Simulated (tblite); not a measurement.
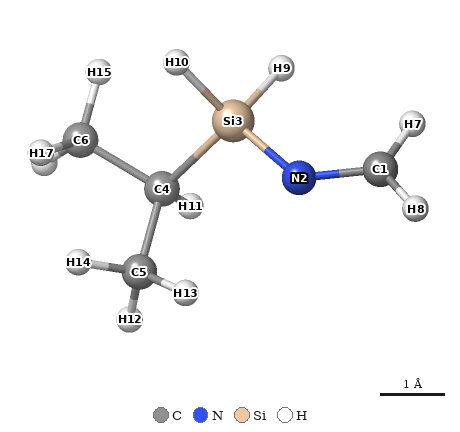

This is the input geometry for a relaxation of C4H11NSi. A ball-and-stick model, seen at a tilt.

Method: tblite, GFN2-xTB geometry optimisation, gas phase.

```xyz
17

C     3.0396   -0.6390    0.8801
N     1.8056   -0.2780    1.0311
Si    0.8776    0.6249   -0.1297
C    -0.7616   -0.1659   -0.5644
C    -1.3393   -0.9928    0.5719
C    -1.7355    0.9589   -0.8434
H     3.5715   -0.3798   -0.0265
H     3.5261   -1.2014    1.6920
H     1.6012    0.7997   -1.3999
H     0.5456    1.9881    0.3384
H    -0.6916   -0.8500   -1.4368
H    -1.9305   -1.8170    0.1082
H    -0.5934   -1.3624    1.2868
H    -2.0450   -0.3462    1.1061
H    -1.1420    1.7689   -1.3321
H    -2.5975    0.6227   -1.4524
H    -2.1377    1.2812    0.1608
```

Q: Where does the relaxation end?

A: After 113 geometry steps the energy has fallen by 0.650 eV. The atom that moves furthest after the best rigid fit is H9 (0.79 Å). Largest moves by element: H 0.79 Å, Si 0.31 Å, C 0.30 Å, N 0.12 Å. Among the contacts that change: C1–N2 1.295 → 1.246 Å, C6–H17 1.129 → 1.088 Å, Si3–C4 1.871 → 1.910 Å, C5–H12 1.115 → 1.090 Å. Bond angles that change, for instance: N2–Si3–H10 112.8° → 102.4°, C1–N2–Si3 125.1° → 135.2°, N2–Si3–C4 113.8° → 104.5°. Among other motions, groups turn about C4–C5 by about 35°, Si3–C4 by about 25°, C4–C6 by about 25°. The run took 1.1 s on 1 thread of Arm Neoverse N1 (shared host).

Step by step:

```
step  E − E(0), eV
   0        0.0000
   1       -0.1237
   2       -0.2146
   3       -0.2706
   4       -0.3252
   5       -0.3553
   6       -0.3821
   7       -0.4038
   8       -0.4208
   9       -0.4309
  10       -0.4403
  15       -0.4964
  21       -0.5363
  26       -0.5696
  32       -0.6120
  37       -0.6248
  43       -0.6340
  48       -0.6377
  53       -0.6398
  59       -0.6410
  64       -0.6421
  70       -0.6437
  75       -0.6441
  80       -0.6446
  86       -0.6452
  91       -0.6458
  97       -0.6465
 102       -0.6475
 108       -0.6497
 113       -0.6500
```

Final geometry:

```xyz
17

C     2.9330   -0.7672    0.7427
N     1.8142   -0.2448    0.9122
Si    0.8477    0.8831    0.0425
C    -0.6909   -0.1160   -0.4896
C    -1.2857   -0.8970    0.6780
C    -1.7450    0.8024   -1.0983
H     3.6057   -0.5510   -0.0925
H     3.2966   -1.4950    1.4649
H     1.4332    1.5272   -1.1440
H     0.5292    1.8787    1.0653
H    -0.3944   -0.8391   -1.2584
H    -2.1321   -1.4993    0.3473
H    -0.5427   -1.5573    1.1173
H    -1.6351   -0.2159    1.4509
H    -1.3455    1.3477   -1.9507
H    -2.6078    0.2277   -1.4346
H    -2.0874    1.5276   -0.3628
```

The end point in the same view:

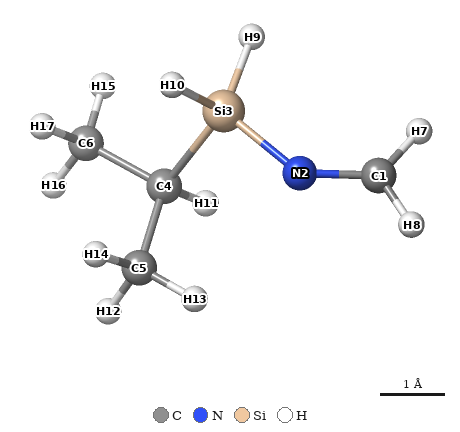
